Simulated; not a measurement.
**Band gap of MoS2/WS2 (heterobilayer) from density functionals to GW**

Aim: the gap of MoS2/WS2 (heterobilayer) at several levels of theory on one structure, with the time that each takes.

Calculated with an electronic-structure code; density functionals, hybrids and G0W0, plane waves, PAW.

### 1. The starting structure

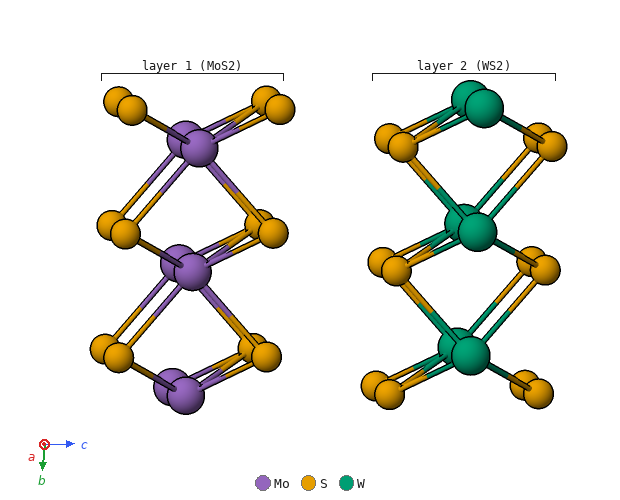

The cell as given, from the side, with the c axis across the page (molybdenum purple, sulfur orange, tungsten teal). 2×3×1 cells are drawn.

The cell holds 6 atoms: 1 Mo, 4 S and 1 W. Its edges and angles: a = 3.116 Å, b = 3.116 Å, c = 41.200 Å, α = 90.0°, β = 90.0°, γ = 120.0°. Regions: layer 1 (MoS2), 3 atoms (1 Mo and 2 S); layer 2 (WS2), 3 atoms (1 W and 2 S). Vacuum lies along c.

The structure was relaxed with PBEsol-D3(BJ). The runs that relaxed it are not among those shown. Spin-orbit coupling is left out unless a step names it. The default PAW set here is soft_1. Its files were made with PBE; for other functionals the partial waves and projectors stay those of PBE. The Coulomb interaction is cut off across the vacuum.

### 2. PBEsol on the 9×9×1 mesh

The cheap functional maps the bands first; the places of the edges decide which points the dearer methods must see.

This step: DFT, PBEsol, plane waves, PAW.

input.yaml

```yaml
crystal:
  lattice:
    - [3.1163843718, 0.0, 0.0]
    - [-1.5581921859, 2.6988680339, 0.0]
    - [0.0, 0.0, 41.2]
  atoms:
    - { symbol: Mo, position: [0.3333333333, 0.6666666667, 0.4284835154] }
    - { symbol: S, position: [0.6666666667, 0.3333333333, 0.4664004256] }
    - { symbol: S, position: [0.6666666667, 0.3333333333, 0.3905485319] }
    - { symbol: W, position: [0.6666666667, 0.3333333333, 0.5712424273] }
    - { symbol: S, position: [0.3333333333, 0.6666666667, 0.6094514681] }
    - { symbol: S, position: [0.3333333333, 0.6666666667, 0.5330469004] }
  periodic: [true, true, false]
kpoints:
  mp_grid: { grid: [9, 9, 1] }
  band_path:
    path:
      - [0, 0, 0]
      - [0.5, 0, 0]
      - [0.3333333333333, 0.3333333333333, 0]
      - [0, 0, 0]
    npoints: 10
hamiltonian:
  xc: pbesol
  pseudopotentials: { kind: paw, paw: { folder: "./paw" } }
scf:
  occupations: { method: fermi_dirac, width: 0.02 }
  n_extra_bands: 6
output:
  eigenvalues: true
  write_density: true
  write_potential: true
  elf: true
  volumetric_format: npy
```

Started as:

```console
dft run input.yaml --threads 3 --pin off --max-ram 92160MiB --backend cuda --events-out ev --progress --plain --runs-dir out --devices 1 --max-vram 13GiB
```

Numbers of over 12 decimals in the logs are rounded to 6 here.

What it wrote:

```text
Warning: <dir> the record states the generating functional pbe (its physics header spells it `PBE`), which answers neither for hamiltonian.xc's functional nor for the pbesol family's — results may be inconsistent (PPs are generated against a specific XC)
Warning: <dir> the record states the generating functional pbe (its physics header spells it `PBE`), which answers neither for hamiltonian.xc's functional nor for the pbesol family's — results may be inconsistent (PPs are generated against a specific XC)
Warning: <dir> the record states the generating functional pbe (its physics header spells it `PBE`), which answers neither for hamiltonian.xc's functional nor for the pbesol family's — results may be inconsistent (PPs are generated against a specific XC)
scf.n_extra_bands = 6 over 26 filled bands (N_el = 52.0): the run solves 32 bands
GPUs: using 1 of 1 available (devices: 1).
Engine: dft, x86_64-unknown-linux-gnu
Pseudopotentials: kind: paw
Pseudopotential: Mo, paw, valence charge 14, recommended cutoff 420 eV (normal), <dir>
Pseudopotential: S, paw, valence charge 6, recommended cutoff 420 eV (normal), <dir>
Pseudopotential: W, paw, valence charge 14, recommended cutoff 420 eV (normal), <dir>
Functional definition: PBEsol
  exchange = pbesol_x
  correlation = pbesol_c
device memory: the entry about to start is reckoned to put 3.0 GiB on a device that reports 61.1 GiB free (of which the cap on the GPU budget leaves the run 13.0 GiB)
GPU FFT provider: cuFFT
GPU libraries: cuBLAS 13.8.2, cuFFT 12.4.0, cuSOLVER 12.3.4
Crystal: 6 atoms, lattice volume = 346.521 Å³
Basis set: ecut = 420 eV, 6725 PW (Γ)
Bands: 32, of which v1, the nominal top of the filled ones, is band 26 counted from 1 (25 counted from 0)
Symmetry: 6 space group operations
Space group: P3m1 (ITA 156), of the structure as read, at distance tolerance 7.0e-5 Å
k-points: 12 of 81 (time reversal used)
Non-local potential: Mo, projectors of the file, l = 0: 3, l = 1: 2, l = 2: 2, l = 3: 1
Non-local potential: S, projectors of the file, l = 0: 2, l = 1: 2, l = 2: 1
Non-local potential: W, projectors of the file, l = 0: 3, l = 1: 2, l = 2: 2, l = 3: 1
PAW form: soft (Blöchl's): semilocal exchange-correlation on the pseudo side does not see the compensation charge
PAW frozen core: Mo, regenerated for the run's functional, and the local potential with it (the file was generated under x = pbe(κ = 0.804, μ = 0.219515), c = pbe(β = 0.066725))
PAW frozen core: S, regenerated for the run's functional, and the local potential with it (the file was generated under x = pbe(κ = 0.804, μ = 0.219515), c = pbe(β = 0.066725))
PAW frozen core: W, regenerated for the run's functional, and the local potential with it (the file was generated under x = pbe(κ = 0.804, μ = 0.219515), c = pbe(β = 0.066725))
PAW one-centre angular grid: Mo, 590 points (default); XC on 64 Gauss nodes
PAW one-centre angular grid: S, 110 points (default); XC on 64 Gauss nodes
PAW one-centre angular grid: W, 590 points (default); XC on 64 Gauss nodes
Initial wavefunctions: pseudopotential atomic-orbital guess
GPU buffer pool allocated for 165888 grid points (all kernels)
GPU transforms: local potential and band sums: pruned to the plane-wave sphere, on 24×24×288
Functional: x = pbesol(κ = 0.804, μ = 0.123457), c = pbesol(β = 0.046)
SCF iter   1: F=—  HF=-18702.022077 eV  |F-HF|=—  |Δ(HF+E_count)|=         —  Δρ=3.76e-2  dr2=6.79e0  ethr=3.10e-3  ⟨swp⟩=19.1  Hψ=3602  notcnv=0
preconditioner: auto → Resta (q_TF=auto, 1.989 Å⁻¹)  ε∞=2.9  [insulator: Δε(μ)=1.044 eV  Ē_g=8.797 eV  σ=0.020 eV  W_gap=1.00  n_scr=26 (ndim 8)  ℏωp=12.0 eV  f_vac=0.688  D(μ)=0.00/eV (n_scr^D=0)  ε∞_Penn≈2.9  vacuum switching on, ρ_ref=5.6e-3 e/Å³]
SCF iter   2: F=—  HF=-18700.825210 eV  |F-HF|=—  |Δ(HF+E_count)|=    1.20e0  Δρ=2.07e-2  dr2=4.19e0  ethr=3.10e-3  ⟨swp⟩=4.6  Hψ=1131  notcnv=0  defer=12
preconditioner: auto → LDOS  [insulator: Δε(μ)=0.095 eV  Ē_g=8.097 eV  σ=0.020 eV  W_gap=0.82  n_scr=26 (ndim 8)  ℏωp=12.0 eV  f_vac=0.689  D(μ)=0.27/eV (n_scr^D=4)  ε∞_Penn≈3.2  β→1.0]
SCF iter   3: F=—  HF=-18700.587235 eV  |F-HF|=—  |Δ(HF+E_count)|=   2.38e-1  Δρ=1.23e-2  dr2=2.36e0  ethr=3.10e-3  ⟨swp⟩=5.1  Hψ=1060  notcnv=0  defer=12
SCF iter   4: F=—  HF=-18700.442907 eV  |F-HF|=—  |Δ(HF+E_count)|=   1.44e-1  Δρ=8.17e-3  dr2=2.50e0  ethr=3.10e-3  ⟨swp⟩=4.3  Hψ=774  notcnv=0  defer=12
SCF iter   5: F=—  HF=-18700.223235 eV  |F-HF|=—  |Δ(HF+E_count)|=   2.20e-1  Δρ=3.32e-3  dr2=1.13e-1  ethr=3.10e-3  ⟨swp⟩=3.8  Hψ=649  notcnv=0
SCF iter   6: F=—  HF=-18700.245645 eV  |F-HF|=—  |Δ(HF+E_count)|=   2.24e-2  Δρ=3.20e-3  dr2=2.16e-1  ethr=2.17e-4  ⟨swp⟩=4.2  Hψ=916  notcnv=0  defer=24
SCF iter   7: F=—  HF=-18700.226858 eV  |F-HF|=—  |Δ(HF+E_count)|=   1.88e-2  Δρ=1.54e-3  dr2=5.39e-2  ethr=2.17e-4  ⟨swp⟩=5.3  Hψ=1293  notcnv=0
SCF iter   8: F=—  HF=-18700.220990 eV  |F-HF|=—  |Δ(HF+E_count)|=   5.87e-3  Δρ=6.93e-4  dr2=6.68e-3  ethr=1.04e-4  ⟨swp⟩=4.2  Hψ=712  notcnv=0
SCF iter   9: F=—  HF=-18700.220163 eV  |F-HF|=—  |Δ(HF+E_count)|=   8.27e-4  Δρ=2.21e-4  dr2=2.41e-4  ethr=1.28e-5  ⟨swp⟩=3.2  Hψ=857  notcnv=0
SCF iter  10: F=—  HF=-18700.220189 eV  |F-HF|=—  |Δ(HF+E_count)|=   2.63e-5  Δρ=9.32e-5  dr2=3.31e-5  ethr=4.63e-7  ⟨swp⟩=3.7  Hψ=978  notcnv=0  defer=4
SCF iter  11: F=—  HF=-18700.220521 eV  |F-HF|=—  |Δ(HF+E_count)|=   3.32e-4  Δρ=2.97e-5  dr2=1.05e-5  ethr=6.36e-8  ⟨swp⟩=3.1  Hψ=795  notcnv=0  defer=4
SCF iter  12: F=—  HF=-18700.220520 eV  |F-HF|=—  |Δ(HF+E_count)|=   1.18e-6  Δρ=9.08e-6  dr2=6.60e-7  ethr=2.03e-8  ⟨swp⟩=2.9  Hψ=708  notcnv=0  defer=4
SCF iter  13: F=—  HF=-18700.220520 eV  |F-HF|=—  |Δ(HF+E_count)|=   4.19e-8  Δρ=4.37e-6  dr2=4.20e-7  ethr=1.27e-9  ⟨swp⟩=3.6  Hψ=839  notcnv=0  defer=4
SCF iter  14: F=—  HF=-18700.220520 eV  |F-HF|=—  |Δ(HF+E_count)|=   6.36e-9  Δρ=2.96e-6  dr2=1.49e-7  ethr=8.08e-10  ⟨swp⟩=3.0  Hψ=643  notcnv=0  defer=4
SCF iter  15: F=-18700.220520 eV  HF=-18700.220520 eV  |F-HF|=4.50e-8  |Δ(HF+E_count)|=   6.75e-9  Δρ=1.30e-6  dr2=4.87e-8  ethr=1.92e-10  ⟨swp⟩=9.6  Hψ=1306  notcnv=0
SCF 1 converged in 15 iterations: F = -18700.220520 eV  dr2 = 4.87e-8
[...]
device memory: the entry about to start is reckoned to put 3.9 GiB on a device that reports 54.3 GiB free (of which the cap on the GPU budget leaves the run 13.0 GiB)
NSCF: frozen V_eff on 31 k-points
WARN: The output density's exchange-correlation potential varies sharply where the density is thin. Do not read a vacuum level from v_tot or v_xc, or from such a field of the output density. On a cell that repeats whose density bears no net charge and no dipole along the vacuum's axis use v_es (v_loc + v_h of the components); under efield.dipole_correction with no amplitude use v_es + v_field, which holds any externa [...]
SCF converged after 15 iterations
Free energy (F): -18700.220520 eV
Harris-Foulkes:  -18700.220520 eV  (|F-HF|=4.50e-8)
Internal energy: -18700.220520 eV  (E = F + TS)
E sigma→0 (E₀):  -18700.220520 eV
Fermi energy:    -4.680051 eV
--- Per-component energies (eV) ---
  E_band       = -1200.479747
  E_kinetic    = 1273.131213
  E_local      = -196547.632446  (includes V_loc(G=0)·N_el)
  E_nonlocal   = 266.173106
  E_hartree    = 97478.106530
  E_xc         = -796.186336
  E_vxc        = -784.678267  (∫ρ·V_xc dr)
  E_paw        = -13974.555010  (= ΣΔE_a)
  E_vpaw       = -363.671006  (= ΣTr[D̂ρ^β])
  E_aug_tail   = 0.000194  (compensation charges beyond the density's cutoff)
  E_ewald      = 93600.063273
  E_core_change = 0.678955  (= ΣΔE_core)
  E_smearing   = -0.000000  (= −TS)
  E_closure    = 0.000000  (closes the sum)
  Σ components = -18700.220520   (vs F -18700.220520, Δ=0.00e0)
--- Band table (eV; the first three rows and the last of 12) ---
  k-point 0: bands = [... 22 lower, -7.2437, -7.2437, -6.2355, -5.2400, -2.9896, -2.9896, -2.7684, -2.7684, ... 2 higher]
  k-point 1: bands = [... 22 lower, -7.2082, -6.8005, -6.2578, -5.5922, -3.1959, -3.1485, -2.9889, -2.9428, ... 2 higher]
  k-point 2: bands = [... 22 lower, -7.4691, -7.0089, -6.6017, -6.4972, -3.7639, -3.3773, -3.2893, -3.0043, ... 2 higher]
  k-point 11: bands = [... 22 lower, -8.0957, -8.0917, -5.9677, -5.7251, -4.0223, -3.6655, -3.2101, -2.2881, ... 2 higher]
```

The job ended after 17 s (1 × NVIDIA H100 80GB HBM3 (shared by 6 runs) with 3 threads of AMD EPYC 7R13 (Zen 3), shared host; peak memory 1 GiB).

Numbers from this step:

```
filled bands                    : 26
gap                             : 1.080 eV
valence top at                  : Γ
conduction bottom at            : k = (0.167, 0.167, 0.000)
least direct gap                : 1.703 eV
cell height                     : 41.20 Å
thickness between outer atoms   : 9.019 Å
ionisation potential (top face) : 5.214 eV
electron affinity (top face)    : 4.134 eV
```

The gap is indirect, with the least direct gap 0.62 eV higher.

### 3. PBEsol+SOC on the 9×9×1 mesh

Spin-orbit coupling can split or shift the edges; a non-collinear run measures by how much.

This step: DFT, PBEsol with spin-orbit coupling, plane waves, PAW.

input.yaml, the sections that differ from step 2:

```yaml
kpoints:
  mp_grid: { grid: [9, 9, 1] }
  band_path:
    path:
      - [0.0, 0.0, 0.0]
      - [0.5, 0.0, 0.0]
      - [0.3333333333, 0.3333333333, 0.0]
      - [0.1666666667, 0.1666666667, 0.0]
    npoints: 1
hamiltonian:
  xc: pbesol
  pseudopotentials: { kind: paw_fr, paw: { folder: "./paw" } }
scf:
  occupations: { method: fermi_dirac, width: 0.02 }
  n_extra_bands: 12
magnetization:
  noncollinear: true
  spin_orbit: true
# crystal, output: as in step 2
```

What it wrote:

```text
[...]
GPUs: using 1 of 1 available (devices: 1).
[...]
non-collinear run that drives no moment, with spin-orbit: no starting moment large enough to seed its density (crystal.atoms[].spin), no starting occupations that ask for one, no magnetisation constraint and no magnetic field, so the semilocal B_xc is pinned to zero
[...]
GPU FFT provider: cuFFT
GPU libraries: cuBLAS 13.8.2, cuFFT 12.4.0, cuSOLVER 12.3.4
Crystal: 6 atoms, lattice volume = 346.521 Å³
Basis set: ecut = 420 eV, 6725 PW (Γ)
Bands: 64, of which v1, the nominal top of the filled ones, is band 52 counted from 1 (51 counted from 0)
Symmetry: 6 space group operations + 6 with time reversal
[...]
k-points: 12 of 81 (time reversal used)
Projection manifold: j_resolved (fully-relativistic pseudo-atomic orbitals)
[...]
GPU buffer pool allocated for 165888 grid points (all kernels)
[...]
site 1: m = (+0.0000, +0.0000, +0.0000) μB, |m| = 0.0000 μB  (R = 0.98 Å)
  site 2: m = (+0.0000, +0.0000, +0.0000) μB, |m| = 0.0000 μB  (R = 0.98 Å)
  site 3: m = (+0.0000, +0.0000, +0.0000) μB, |m| = 0.0000 μB  (R = 0.99 Å)
  site 4: m = (+0.0000, +0.0000, +0.0000) μB, |m| = 0.0000 μB  (R = 0.99 Å)
  site 5: m = (+0.0000, +0.0000, +0.0000) μB, |m| = 0.0000 μB  (R = 0.99 Å)
Free energy (F): -18725.512393 eV
[...]
Internal energy: -18725.512393 eV  (E = F + TS)
E sigma→0 (E₀):  -18725.512393 eV
Fermi energy:    -4.681277 eV
[...]
--- Band table (eV; the first three rows and the last of 12) ---
  k-point 0: bands = [... 48 lower, -6.2132, -6.2132, -5.2276, -5.2276, -3.0300, -3.0300, -2.9543, -2.9543, ... 8 higher]
  k-point 1: bands = [... 48 lower, -6.2450, -6.2383, -5.5852, -5.5778, -3.2192, -3.1957, -3.1554, -3.1434, ... 8 higher]
  k-point 2: bands = [... 48 lower, -6.5945, -6.5911, -6.4819, -6.4775, -3.7841, -3.7610, -3.3931, -3.3765, ... 8 higher]
  k-point 11: bands = [... 48 lower, -6.0213, -5.9973, -5.8152, -5.5350, -4.0253, -4.0239, -3.7315, -3.6704, ... 8 higher]
[key lines of the parts left out:]
SCF converged after 12 iterations
Magnetization: |M| = 0.0000 μB,  M = (+0.0000, +0.0000, +0.0000) μB
```

The job ended after 20 s (1 × NVIDIA H100 80GB HBM3 (shared by 6 runs) with 3 threads; peak memory 1.2 GiB; 8.2 s of CPU time).

This step gave:

- gap: 1.039 eV
- valence top at: Γ
- conduction bottom at: k = (0.167, 0.167, 0.000)
- least direct gap: 1.510 eV
- cell height: 41.20 Å
- thickness between outer atoms: 9.019 Å
- ionisation potential (top face): 5.201 eV
- electron affinity (top face): 4.162 eV

The gap stands −0.04 eV against PBEsol.

### 4. HSE06 on the 9×9×1 mesh

HSE06 mixes in a quarter of exact exchange at short range. Exchange couples all pairs of k points, which makes a full band path dear, so levels are read on the mesh and at chosen points.

This step: DFT, HSE06, plane waves, PAW.

input.yaml, the sections that differ from step 3:

```yaml
hamiltonian:
  xc: hse06
  pseudopotentials: { kind: paw, paw: { folder: "./paw" } }
scf:
  occupations: { method: fixed }
  n_extra_bands: 6
output:
  eigenvalues: true
# crystal, kpoints: as in step 3
# magnetization: removed
```

What it wrote:

```text
[...]
GPUs: using 1 of 1 available (devices: 1).
[...]
davidson cushion auto → on  (no smearing: the cushion is to keep the highest requested band from converging to the state above it; pin scf.eigensolver.cushion to override)
[...]
GPU FFT provider: cuFFT
GPU libraries: cuBLAS 13.8.2, cuFFT 12.4.0, cuSOLVER 12.3.4
Crystal: 6 atoms, lattice volume = 346.521 Å³
Basis set: ecut = 420 eV, 6725 PW (Γ)
[...]
k-point 0: bands = [... 22 lower, -7.8222, -7.8222, -6.6794, -5.6206, -2.6489, -2.6489, -2.4441, -2.4441, ... 2 higher]
  k-point 1: bands = [... 22 lower, -7.8328, -7.4276, -6.7211, -6.0054, -2.8899, -2.8120, -2.6981, -2.6297, ... 2 higher]
  k-point 2: bands = [... 22 lower, -8.1649, -7.6779, -7.1170, -6.9819, -3.5124, -3.1243, -2.9925, -2.7085, ... 2 higher]
  k-point 11: bands = [... 22 lower, -8.9081, -8.8980, -6.3493, -6.0761, -3.9171, -3.4884, -2.8038, -1.8101, ... 2 higher]
  the weakly bound empty levels are not read free of the cell's end (exact_exchange)
[key lines of the parts left out:]
Free energy (F): -18960.221203 eV
Fermi energy:    -5.620645 eV
```

Run time: 59 s. Hardware: 1 × NVIDIA H100 80GB HBM3 (shared by 6 runs) with 3 threads; peak memory 1.9 GiB; 61 s of CPU time.

This step gave:

```
gap                             : 1.679 eV
valence top at                  : Γ
conduction bottom at            : k = (0.167, 0.167, 0.000)
least direct gap                : 2.159 eV
ionisation potential (top face) : 5.599 eV
electron affinity (top face)    : 3.920 eV
```

The gap stands +0.60 eV against PBEsol.

(Part 1 of 2 ends here.)

[Paths, hosts, dates, memory and timing lines, banners, echoed tables and standing remarks are left out of the program output.]

[Logs are printed without paths, hosts, clocks, repeated set-up lines and the standing remarks that a program may print on its own settings, such as how far it seeks lower states.]

[Runs of the session that timed out or met a known fault of the program may be left out.]

[Cells called generated may have been cut or substituted from an entry of the Crystallography Open Database or the Materials Project.]

[Hosts, paths, dates, database ids (printed as entryN), source tags and the programs' standing remarks are cut or masked in the printed files.]
